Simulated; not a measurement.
# ScI3 (model cell, started as ReO3 type): a soft mode frozen in, part 3 of 3

Wanted: the energy along a soft mode of ScI3 (model cell, started as ReO3 type) and the structure at the end.

DFT PBEsol, scalar-relativistic, plane waves, PAW.

So far. Step 5 (Energy along the mode, all amplitudes (two of the runs …): The lowest of the steps tried is the last one, at 0.6 Å, 21.8 meV/atom below the parent; the bottom of the well need not coincide with a step. Step 7 (The new phase in its own primitive cell): The largest force component left is 0.11 meV/Å and the pressure is -0.001 GPa, within the tolerances set. The cell now holds 42.14 Å³/atom. The relaxed cell has a = 7.698, c = 11.377 Å (conventional setting).

The structure was built from a prototype and need not be the compound's stable phase.

## (8) Modes of the new phase

A relaxed structure may still be a saddle point, so its zone-centre modes are computed. The response to a homogeneous field gives the Born charges and the dielectric tensor.

input.yaml

```yaml
crystal:
  lattice:
    - [-3.8491249373, 3.8491249373, 5.6886904025]
    - [3.8491249373, -3.8491249373, 5.6886904025]
    - [3.8491249373, 3.8491249373, -5.6886904025]
  atoms:
    - { symbol: Sc, position: [0.5, 0.5, 0.0] }
    - { symbol: Sc, position: [0.0, 0.0, 0.0] }
    - { symbol: I, position: [0.25, 0.25, 0.0] }
    - { symbol: I, position: [0.75, 0.75, 0.0] }
    - { symbol: I, position: [0.3263014682, 0.1736985318, 0.5] }
    - { symbol: I, position: [0.6736985318, 0.8263014682, 0.5] }
    - { symbol: I, position: [0.8263014682, 0.3263014682, 0.1526029364] }
    - { symbol: I, position: [0.1736985318, 0.6736985318, 0.8473970636] }
kpoints:
  mp_grid: { grid: [6, 6, 6] }
hamiltonian:
  xc: pbesol
scf:
  occupations: { method: fixed }
output:
  eigenvalues: true
phonons:
  method: dfpt
  dielectric: true
  rigid_motions: translations
```

Started as:

```sh
$ dft run input.yaml --threads 4 --pin off --max-ram 7168MiB --backend cpu --events-out ev --progress --plain --runs-dir out
```

Numbers of over 12 decimals in the logs are rounded to 6 here.

What it wrote:

```text
[...]
Crystal: 8 atoms, lattice volume = 337.129 Å³
Basis set: ecut = 420 eV, 6559 PW (Γ), exchange–correlation on 108×108×108 points (8 copies of the dense FFT grid, shifted against one another)
Bands: 75, of which v1, the nominal top of the filled ones, is band 62 counted from 1 (61 counted from 0)
Symmetry: 16 space group operations
k-points: 112 of 216 (irreducible under 1 space group operation, time reversal used)
[...]
SCF iter   1: F=—  HF=-48825.273236 eV  |F-HF|=—  |Δ(HF+E_count)|=         —  Δρ=2.42e-3  dr2=3.50e-2  ethr=1.77e-3  ⟨swp⟩=5.0  Hψ=28405  notcnv=0  defer=1082
[...]
SCF iter  11: F=-48825.262763 eV  HF=-48825.262763 eV  |F-HF|=3.64e-11  |Δ(HF+E_count)|=  5.31e-10  Δρ=4.60e-8  dr2=1.05e-11  ethr=1.00e-12  ⟨swp⟩=19.3  Hψ=55969  notcnv=0
SCF 1 converged in 11 iterations: F = -48825.262763 eV  dr2 = 1.05e-11
[...]
NSCF: frozen V_eff on 4 k-points
DFPT response loops at Γ: preconditioner auto → none (the input reference at scf.mixing.eps_inf says where Resta's filter doesn't serve); β = 0.50; Broyden in place of MSR1
the run's response loops start from zero, take more passes and end by a threshold: the memory limit or budget leaves too little room for the subspace of the ground state's own states beside the solves, or none could be made (phonons.method)
── the response to a field inside a basis, on 8×8×8 k-points: an SCF that follows is theirs, and a resumed run solves both again ──
Bands: 63, of which v1, the nominal top of the filled ones, is band 62 counted from 1 (61 counted from 0)
k-points: 56 of 512
[...]
Eigensolver: Dense (56 Hₖ)
SCF iter   1: F=—  HF=-48825.044290 eV  |F-HF|=—  |Δ(HF+E_count)|=         —  Δρ=2.88e-4  dr2=1.40e-4  ethr=1.00e-1
[...]
SCF iter   6: F=-48825.044187 eV  HF=-48825.044187 eV  |F-HF|=5.22e-8  |Δ(HF+E_count)|=   3.91e-7  Δρ=1.35e-6  dr2=2.50e-8  ethr=1.46e-10
SCF 1 converged in 6 iterations: F = -48825.044187 eV  dr2 = 2.50e-8
[...]
SCF converged after 11 iterations
Free energy (F): -48825.262763 eV
[...]
Internal energy: -48825.262763 eV  (E = F + TS)
E sigma→0 (E₀):  -48825.262763 eV
Fermi energy:    4.121642 eV
[...]
--- Band table (eV; the first three rows and the last of 112) ---
  k-point 0: bands = [... 58 lower, 3.9153, 3.9153, 4.0765, 4.0765, 5.5257, 5.5257, 5.5312, 5.9136, ... 9 higher]
  k-point 1: bands = [... 58 lower, 3.4784, 3.7033, 3.9096, 4.1216, 5.4956, 5.7407, 5.8165, 6.0393, ... 9 higher]
  k-point 2: bands = [... 58 lower, 3.4088, 3.4506, 3.5401, 4.1159, 5.4499, 5.9948, 6.1166, 6.1460, ... 9 higher]
  k-point 111: bands = [... 58 lower, 2.8660, 2.9867, 3.8747, 3.8747, 5.5346, 5.9117, 6.2651, 6.2651, ... 9 higher]
--- Phonons (Γ-DFPT): 6 representative perturbations + reference, on 112 of 216 k-points (Σ response iterations 50) ---
  k mesh reduced under 1 symmetry operation, with k and −k counted as one. Each operation leaves every solved perturbation unchanged. A smaller set is not considered because the run solves the response to a homogeneous field
  ASR residual: 1.699e-4 → 0.000e0 eV/Å²; symmetrization residual: 4.559e-5 eV/Å²
  ASR residual per site (eV/Å²): 1.51e-4 1.51e-4 1.70e-4 1.70e-4 1.30e-4 1.30e-4 1.30e-4 1.30e-4
  Γ frequencies (cm⁻¹): -25.52 -25.52 0.00 0.00 0.00 36.66 36.66 39.50 44.04 62.62 62.62 65.50 65.50 68.61 84.10 92.57 106.05 137.03 149.99 149.99 152.61 217.26 222.23 222.23
  ε∞ (high-frequency dielectric tensor):
        6.427906     0.000000     0.000000
        0.000000     6.427906     0.000000
        0.000000     0.000000     6.233977
  softest optical mode at Γ: -25.52 cm⁻¹; the repairs (sum rule, projections) moved no ω² at Γ by more than (2.76 cm⁻¹)²
  Born effective charges Z* (e; rows j = field, columns β = displacement):
    site 0:
         5.10833   -0.89925   -0.00000
         0.89925    5.10833    0.00000
        -0.00000   -0.00000    5.69560
    site 1:
         5.10833    0.89925   -0.00000
        -0.89925    5.10833   -0.00000
        -0.00000   -0.00000    5.69560
    site 2:
        -0.46373    0.00000   -0.00000
        -0.00000   -0.46373   -0.00000
        -0.00000    0.00000   -4.56491
    site 3:
        -0.46373    0.00000   -0.00000
        -0.00000   -0.46373    0.00000
        -0.00000   -0.00000   -4.56491
    site 4:
        -2.32230   -1.72680    0.00000
        -1.72680   -2.32230   -0.00000
         0.00000    0.00000   -0.56534
    site 5:
        -2.32230   -1.72680   -0.00000
        -1.72680   -2.32230    0.00000
        -0.00000    0.00000   -0.56534
    site 6:
        -2.32230    1.72680    0.00000
         1.72680   -2.32230    0.00000
         0.00000   -0.00000   -0.56534
    site 7:
        -2.32230    1.72680   -0.00000
         1.72680   -2.32230   -0.00000
         0.00000   -0.00000   -0.56534
  Z* charge neutrality: 3.427e-3 e pre-enforcement
  solved inside a basis spanned on kpoints, on 8×8×8 k-points, taken by the longest dipole's decay: ε∞ is read to err by 2.3e-2, Z* by 9.9e-2 e (field_mesh: kpoints solves on kpoints); Z* is corrected for what the basis lacks
  optical modes at Γ without the LO–TO term, one row a degenerate level:
      ω (cm⁻¹)  modes    IR ((D/Å)²/amu)
        -25.52      2             0.0000
         36.66      2             1.1145
         39.50      1             0.0000
         44.04      1            10.2505
         62.62      2             0.0000
         65.50      2             5.3555
         68.61      1             0.0000
         84.10      1             0.0000
         92.57      1             0.0000
        106.05      1             0.0000
        137.03      1            30.8541
        149.99      2            60.4031
        152.61      1             0.0000
[...]
optical modes at Γ + LO–TO along q̂ = [1.0000, 0.0000, 0.0000]:
      ω (cm⁻¹)  modes    IR ((D/Å)²/amu)
[...]
optical modes at Γ + LO–TO along q̂ = [0.0000, 1.0000, 0.0000]:
      ω (cm⁻¹)  modes    IR ((D/Å)²/amu)
[...]
optical modes at Γ + LO–TO along q̂ = [0.0000, 0.0000, 1.0000]:
      ω (cm⁻¹)  modes    IR ((D/Å)²/amu)
[...]
62.62      2             0.0000
         65.50      2             5.3555
         68.61      1             0.0000
         71.43      1             0.8160
         84.10      1             0.0000
         92.57      1             0.0000
        106.05      1             0.0000
        149.99      2            60.4031
        152.61      1             0.0000
        217.26      1             0.0000
        222.23      2             0.6900
        239.44      1            40.2885
```

Run time: 15 min. Hardware: 4 threads of Intel Xeon 6975P-C (Granite Rapids), shared host; peak memory 6.2 GiB; 58 min of CPU time.

Numbers from this step:

```
sum-rule residual before enforcement                    : 1.70e-4 eV/Å²
miss of the charge sum rule                             : 0.003427 e
estimated error of the dielectric tensor                : 0.02275
estimated error of the Born charges                     : 0.09938 e
point group                                             : 4/mmm
highest optical mode at the zone centre (no LO-TO term) : 222.2 cm⁻¹
lowest optical zone-centre mode                         : -25.52 cm⁻¹
mean high-frequency dielectric constant                 : 6.363
largest Born charge (third of the trace)                : 5.304 e
top of the zone-centre spectrum with the field          : 239.4 cm⁻¹
```

Without the LO-TO term. Patterns of degenerate modes are one choice out of their space. The modes at Γ (shares of kinetic energy by element, %) (negative means imaginary):

```tsv
mode	frequency (cm⁻¹)	symmetry	Sc %	I %
1	-25.5	Eg	0	100
2	-25.5	Eg	0	100
3	0.0	acoustic	11	89
4	0.0	acoustic	11	89
5	0.0	acoustic	11	89
6	36.7	Eu	4	96
7	36.7	Eu	4	96
8	39.5	B1u	0	100
9	44.0	A2u	49	51
10	62.6	Eg	0	100
11	62.6	Eg	0	100
12	65.5	Eu	28	72
13	65.5	Eu	28	72
14	68.6	A1g	0	100
15	84.1	B2g	0	100
16	92.6	A2g	0	100
17	106.0	B1g	0	100
18	137.0	A2u	40	60
19	150.0	Eu	59	41
20	150.0	Eu	59	41
21	152.6	A2g	0	100
22	217.3	A1u	100	0
23	222.2	Eu	98	2
24	222.2	Eu	98	2
```

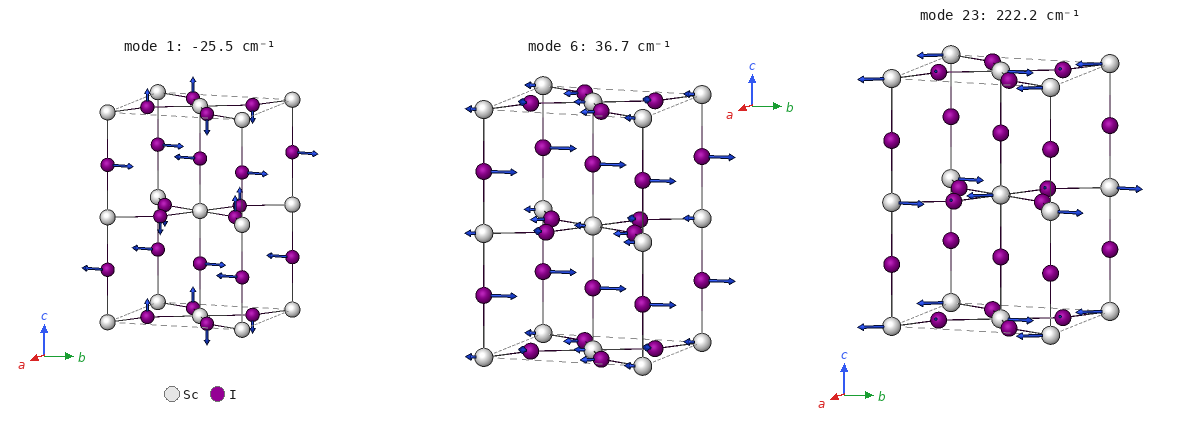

Displacement patterns of modes 1, 6 and 23 at Γ; arrows are exaggerated. Some periodic images of atoms are drawn too.

Optical modes at the zone centre, without and with the macroscopic field of the longitudinal modes; each column is sorted by frequency, so a row need not hold one and the same mode. Modes with and without the field, by row:

```tsv
rank among optical modes	no field (cm⁻¹)	q along (1, 0, 0) (cm⁻¹)	q along (0, 0, 1) (cm⁻¹)
1	-25.5	-25.5	-25.5
2	-25.5	-25.5	-25.5
3	36.7	36.7	36.7
4	36.7	38.8	36.7
5	39.5	39.5	39.5
6	44	44	62.6
7	62.6	62.6	62.6
8	62.6	62.6	65.5
9	65.5	65.5	65.5
10	65.5	68.6	68.6
11	68.6	72.8	71.4
12	84.1	84.1	84.1
13	92.6	92.6	92.6
14	106	106	106
15	137	137	150
16	150	150	150
17	150	152.6	152.6
18	152.6	217.3	217.3
19	217.3	219	222.2
20	222.2	222.2	222.2
21	222.2	236.6	239.4
```

Born charge (rows field, columns displacement) (e), principal values of the symmetric part by kind of site:

```tsv
atom	atoms with these values	low	middle	high	mean
Sc1	2	5.11	5.11	5.70	5.30
I3	2	-4.56	-0.46	-0.46	-1.83
I5	4	-4.05	-0.60	-0.57	-1.74
```

In full for Sc1:

```
 5.11 -0.90  0.00
 0.90  5.11  0.00
 0.00  0.00  5.70
```

High-frequency dielectric tensor:

```
6.43 0.00 0.00
0.00 6.43 0.00
0.00 0.00 6.23
```

Transverse modes; imaginary modes are left out. Lines of the infrared spectrum (strongest = 100):

```tsv
position (cm⁻¹)	label	relative intensity
37	Eu	1.8
40	B1u	0.0
44	A2u	17
63	Eg	0.0
66	Eu	8.9
69	A1g	0.0
84	B2g	0.0
93	A2g	0.0
106	B1g	0.0
137	A2u	51
150	Eu	100
153	A2g	0.0
217	A1u	0.0
222	Eu	1.1
```

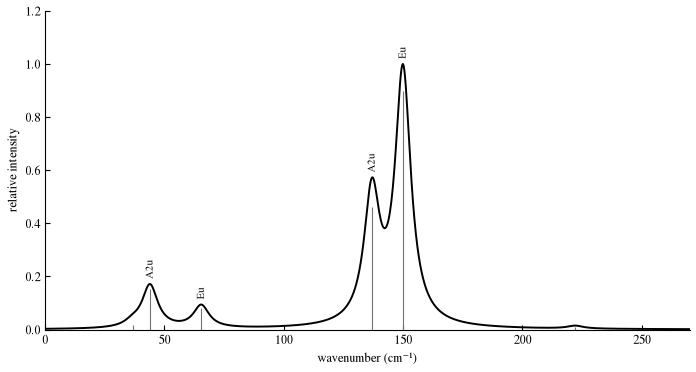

The infrared spectrum, broadened with Lorentzians of width 8 cm⁻¹; bars mark the lines.

Before it was imposed, the acoustic sum rule was missed by 1.7e-4 eV/Å² and the charge sum rule by 0.0034 e. Small misses are needed for a sound result but don't prove that mesh and cutoff are converged. The lowest optical mode is imaginary, 25.5i cm⁻¹, so the energy falls along it.

## (9) What came out

| Quantity | Value |
| --- | --- |
| unstable mode of the parent | q = (-0.5, -0.5, -0.5), 30i cm⁻¹ |
| depth at the lowest point sampled | 21.8 meV/atom |
| largest atomic shift at that point | 0.6 Å |
| space group reached (within 0.01 Å) | I4/mcm |
| energy gained over the parent (first relaxation, on the mesh of the frozen mode) | 47.4 meV/atom |
| volume per atom, phase reached | 42.1 Å³ |
| gap on the k-mesh, phase reached | 1.31 eV |
| lowest optical zone-centre mode, phase reached | -25.5 cm⁻¹ |
| highest optical mode at the zone centre (no LO-TO term), phase reached | 222 cm⁻¹ |

**Reading.** Along this mode the structure falls into I4/mcm, 47.4 meV/atom below the parent. At the parent's cell the well is 21.76 meV/atom deep on the steps tried, with its lowest point at a shift of 0.6 Å. That is the last step tried, so the steps alone don't bracket the bottom of the well. Relaxing atoms and cell changes the gain by +25.60 meV/atom against the lowest step (energies at zero smearing). The new phase still has an imaginary mode at the zone centre of its cell, so it is a saddle point on the way to a lower structure. Of the 4 patterns followed to their end from this parent, this one ends 78.3 meV/atom above the lowest, R-3c. Another end point lies within 1 meV/atom; how such a difference moves with mesh and cutoff was not tested. Each path keeps the symmetry of its pattern, so a lower phase may lie along a pattern not tried. Spin-orbit coupling is left out, which can matter for the heavy elements here. The starting cell was built on a prototype and not taken from a measurement, so the phase need not exist.

[Logs are printed without paths, hosts, clocks, repeated set-up lines and the standing remarks that a program may print on its own settings, such as how far it seeks lower states.]

[Hosts, paths, dates, database ids (printed as entryN), source tags and the programs' standing remarks are cut or masked in the printed files.]
